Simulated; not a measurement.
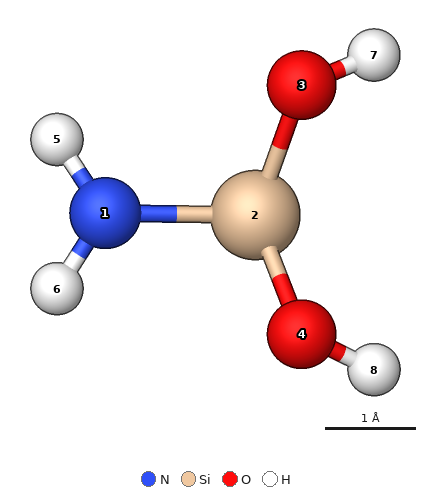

Fig. 1: The input geometry (ball-and-stick view, seen on its broad side; atoms are numbered from 1 in the order of the input).

**Run report: SiNH$_{4}$O$_{2}$, single-point calculation**

SiNH$_{4}$O$_{2}$, multiplicity 2, SMILES N[Si](O)O, computed with B2PLYP/cc-pVDZ, UKS.

The geometry comes from this level: PBE0-D4/def2-TZVP.

Input file
```yaml
crystal:
  periodic: [false, false, false]
  atoms:
    - {symbol: "N", position_ang: [-0.498000, 1.267000, 0.129300]}
    - {symbol: Si, position_ang: [0.096000, -0.243600, -0.376000]}
    - {symbol: O, position_ang: [1.641600, -0.288300, 0.202600]}
    - {symbol: O, position_ang: [-0.956500, -1.334700, 0.277900]}
    - {symbol: H, position_ang: [0.071200, 2.094000, 0.065100]}
    - {symbol: H, position_ang: [-1.483600, 1.467400, 0.110500]}
    - {symbol: H, position_ang: [2.250900, -0.848000, -0.280900]}
    - {symbol: H, position_ang: [-1.029400, -2.171000, -0.184200]}
basis:
  gaussian:
    orbitals: cc-pVDZ
magnetization:
  spin_polarized: true
  initial_magnetization: 1
hamiltonian:
  xc: {name: B2PLYP}
correlation:
  frozen_orbitals: {H: 0, "N": 1, O: 1, Si: 5}
accuracy: high
output:
  orbitals: {seedname: orbitals}
```

Launch command:
```bash
dft run molecule.yaml --threads 1 --pin off --max-ram 3480MiB --events-out events.jsonl --progress --plain --runs-dir runs
```

What the program printed
```
Functional definition: B2PLYP
  name "B2PLYP"
  parameter a = 0.53
  parameter c = 0.27
  exchange = (1 - a)*b88_x + a*exact_x
  correlation = (1 - c)*lyp_c + c*(mp2_os + mp2_ss)
1811 factors; integrals over basis functions are off by at most 3.9e-9 eV
mean field evaluation 1: about -13506.2171 eV, gradient 4.7e1 eV
mean field evaluation 2: about -13506.2257 eV, gradient 4.7e1 eV
mean field evaluation 4: about -13514.3628 eV, gradient 2.2e0 eV
mean field evaluation 8: about -13514.3971 eV, gradient 1.1e-1 eV
mean field evaluation 16: about -13514.3973 eV, gradient 2.1e-4 eV
mean field -13514.39727980 eV, -496.6449396453 hartree, gradient 3.0e-8 eV, S^2 0.753428; 0 other end points of the search recorded, 0 dependent functions left out
8 core orbitals not correlated: weight in the atoms' cores, before any rotation towards them, 1.000 or more for the frozen orbitals, at most 0.000 for the correlated occupied ones
reference -13514.39730344 eV, -496.6449405140 hartree; 13, 12 occupied and 59, 60 virtual orbitals, 1811 factors
second order -20.67277401 eV of doubles, -0.00000000 eV of singles
Total energy: -13519.97895243 eV, -496.8500623308 hartree
```

Results in brief

| quantity | value |
| --- | --- |
| outcome | converged |
| total energy | −496.850062 hartree |
| SCF energy | −496.644941 hartree |
| basis functions | 80 |
| ⟨S²⟩ | 0.753 |
| SCF solution under orbital rotations | stable |
| HOMO (either spin) | −6.15 eV |
| LUMO (either spin) | −0.01 eV |
| hardware | 1 thread of Arm Neoverse V1, 24 GiB of memory available, shared host |
| wall time | 12 s |
| peak memory | 0.36 GiB |
